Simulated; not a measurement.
**C$_{2}$H$_{4}$F$_{2}$Ge: a changed input and its effect**

System: C$_{2}$H$_{4}$F$_{2}$Ge, SMILES FC=[CH][GeH2][F].
Method of the first run: RKS r2SCAN-D4/def2-TZVPP.

The geometry comes from this level: PBE0-D4/def2-TZVP. Text and figures count atoms from 1; the logs count them from 0 in places.

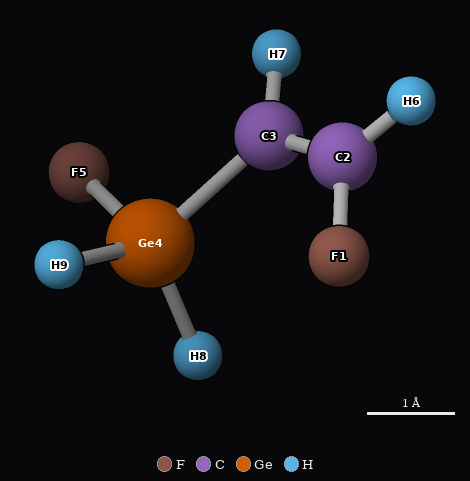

The structure (ball-and-stick view, seen at a tilt; atoms are numbered from 1 in the order of the input). Sticks mark near contacts. Bond lengths as drawn: C–C 1.32 Å, C–F 1.34 Å, C–Ge 1.93 Å, C–H 1.08 Å, F–Ge 1.74 Å and Ge–H 1.53 Å.

**Input file, the first run**
```yaml
crystal:
  periodic: [false, false, false]
  atoms:
    - {symbol: F, position_ang: [1.031576, 0.540383, 1.789441]}
    - {symbol: C, position_ang: [1.416866, 0.550840, 0.504754]}
    - {symbol: C, position_ang: [0.605716, 0.163228, -0.458362]}
    - {symbol: Ge, position_ang: [-1.194247, -0.451679, -0.137000]}
    - {symbol: F, position_ang: [-1.805878, -0.821567, -1.728564]}
    - {symbol: H, position_ang: [2.436075, 0.906667, 0.397716]}
    - {symbol: H, position_ang: [0.978543, 0.195999, -1.475536]}
    - {symbol: H, position_ang: [-1.261093, -1.761620, 0.658334]}
    - {symbol: H, position_ang: [-2.119057, 0.631651, 0.432218]}
basis:
  gaussian: {orbitals: def2-TZVPP}
hamiltonian: {xc: r2scan, dispersion: d4}
output: {forces: true, orbitals: {seedname: orbitals}}
```

Command:
```bash
dft run in.yaml --threads 4 --pin off --events-out ev --progress --plain --max-ram 10444MiB
```

Hardware: 4 threads of Arm Neoverse V1, 23 GiB of memory available, shared host.

**Output (the first run)**
```
Functional definition: r2SCAN
  parameter k0 = 0.174
  parameter k1 = 0.065
  parameter a1 = 4.9479
  exchange = r2scan_x(k0 = k0, k1 = k1, a1 = a1)
  correlation = r2scan_c
1266 factors; their error is unknown
mean field evaluation 1: about -64083.1144 eV, gradient 6.5e1 eV
mean field evaluation 2: about -64071.3567 eV, gradient 1.0e2 eV
mean field evaluation 4: about -64090.7756 eV, gradient 6.4e0 eV
mean field evaluation 8: about -64090.8681 eV, gradient 2.8e-1 eV
mean field evaluation 16: about -64090.8424 eV, gradient 7.0e-4 eV
mean field -64090.84237094 eV, -2355.2950147988 hartree, gradient 4.3e-5 eV, S^2 0.000000; 0 other end points of the search recorded, 0 dependent functions left out
the calculation of the forces begins
reference -64090.84238126 eV, -2355.2950151781 hartree; 33, 33 occupied and 195, 195 virtual orbitals, 1266 factors
Total energy: -64090.88243235 eV, -2355.2964870285 hartree
Atom 0 at     1.031576     0.540383     1.789441 Å, force    -0.111448    -0.008227     0.324070 eV/Å
Atom 1 at     1.416866     0.550840     0.504754 Å, force     0.254649     0.070800    -0.213951 eV/Å
Atom 2 at     0.605716     0.163228    -0.458362 Å, force    -0.166193    -0.074710    -0.153177 eV/Å
Atom 3 at    -1.194247    -0.451679    -0.137000 Å, force    -0.002598     0.004680     0.056221 eV/Å
Atom 4 at    -1.805878    -0.821567    -1.728564 Å, force     0.000321    -0.000782    -0.007879 eV/Å
Atom 5 at     2.436075     0.906667     0.397716 Å, force     0.004254     0.004256     0.027548 eV/Å
Atom 6 at     0.978543     0.195999    -1.475536 Å, force    -0.004010    -0.001150     0.006850 eV/Å
Atom 7 at    -1.261093    -1.761620     0.658334 Å, force    -0.001114     0.040334    -0.023439 eV/Å
Atom 8 at    -2.119057     0.631651     0.432218 Å, force     0.026138    -0.035202    -0.016242 eV/Å
Dipole moment:     0.361079     0.143904     0.161965 e Å
```

The input of the second run differs as follows (lines with − go, lines with + come):
```diff
-hamiltonian: {xc: r2scan, dispersion: d4}
+hamiltonian: {xc: pbe, dispersion: d4}
```

What does this change do to the results?

The total energies belong to different models, so their difference says nothing on which is more stable or more accurate. The largest force goes from 0.343 to 0.731 eV/Å. The HOMO goes from −7.11 to −6.86 eV. The LUMO goes from −1.34 to −1.53 eV. The dipole moment goes from 2.02 to 1.96 D. On the same kind of shared host the second run took about 0.51 times as long.

**Output (the second run)**
```
Functional definition: PBE
  parameter kappa = 0.804
  parameter beta = 0.06672455060314922
  exchange = pbe_x(kappa = kappa, mu = beta*pi^2/3)
  correlation = pbe_c(beta = beta)
1266 factors; their error is unknown
mean field evaluation 1: about -64068.2004 eV, gradient 7.2e1 eV
mean field evaluation 2: about -64047.1198 eV, gradient 1.2e2 eV
mean field evaluation 4: about -64077.7991 eV, gradient 1.0e1 eV
mean field evaluation 8: about -64078.0010 eV, gradient 2.6e-1 eV
mean field evaluation 16: about -64077.9767 eV, gradient 6.5e-4 eV
mean field -64077.97667875 eV, -2354.8222093316 hartree, gradient 2.3e-5 eV, S^2 0.000000; 0 other end points of the search recorded, 0 dependent functions left out
the calculation of the forces begins
reference -64077.97671527 eV, -2354.8222106737 hartree; 33, 33 occupied and 195, 195 virtual orbitals, 1266 factors
Total energy: -64078.14295551 eV, -2354.8283198898 hartree
Atom 0 at     1.031576     0.540383     1.789441 Å, force    -0.177583     0.006434     0.709437 eV/Å
Atom 1 at     1.416866     0.550840     0.504754 Å, force     0.349586     0.112043    -0.141886 eV/Å
Atom 2 at     0.605716     0.163228    -0.458362 Å, force    -0.239174    -0.117822    -0.320455 eV/Å
Atom 3 at    -1.194247    -0.451679    -0.137000 Å, force     0.124133     0.080972     0.383679 eV/Å
Atom 4 at    -1.805878    -0.821567    -1.728564 Å, force    -0.231565    -0.136672    -0.565781 eV/Å
Atom 5 at     2.436075     0.906667     0.397716 Å, force     0.249196     0.086938    -0.026882 eV/Å
Atom 6 at     0.978543     0.195999    -1.475536 Å, force     0.051955    -0.003876    -0.222628 eV/Å
Atom 7 at    -1.261093    -1.761620     0.658334 Å, force    -0.010470    -0.161443     0.106158 eV/Å
Atom 8 at    -2.119057     0.631651     0.432218 Å, force    -0.116078     0.133426     0.078359 eV/Å
Dipole moment:     0.349751     0.139453     0.157313 e Å
```

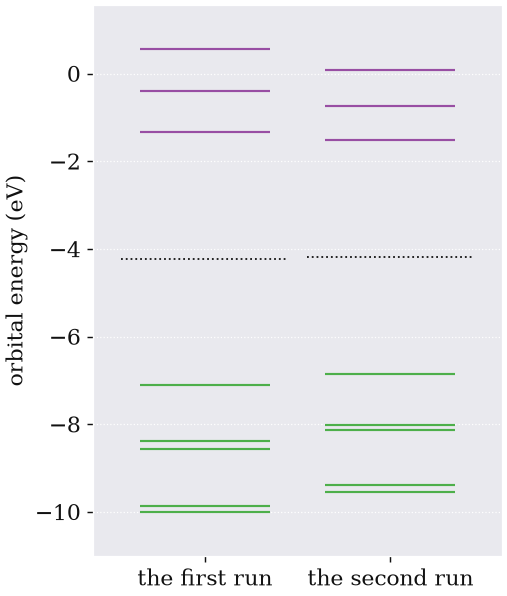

The five highest filled and three lowest empty orbital energies of the two runs; the dotted lines part filled from empty levels. The HOMO–LUMO gap is 5.77 eV in the first run and 5.33 eV in the second run.

**The two runs side by side**

| quantity | the first run | the second run |
| --- | --- | --- |
| outcome | converged | converged |
| total energy (hartree) | −2355.296487 | −2354.828320 |
| HOMO (eV) | −7.11 | −6.86 |
| LUMO (eV) | −1.34 | −1.53 |
| dipole moment (D) | 2.02 | 1.96 |
| largest force (eV/Å) | 0.343 | 0.731 |
| basis functions | 228 | 228 |
| wall time (shared host) | 4.7 s | 2.4 s |
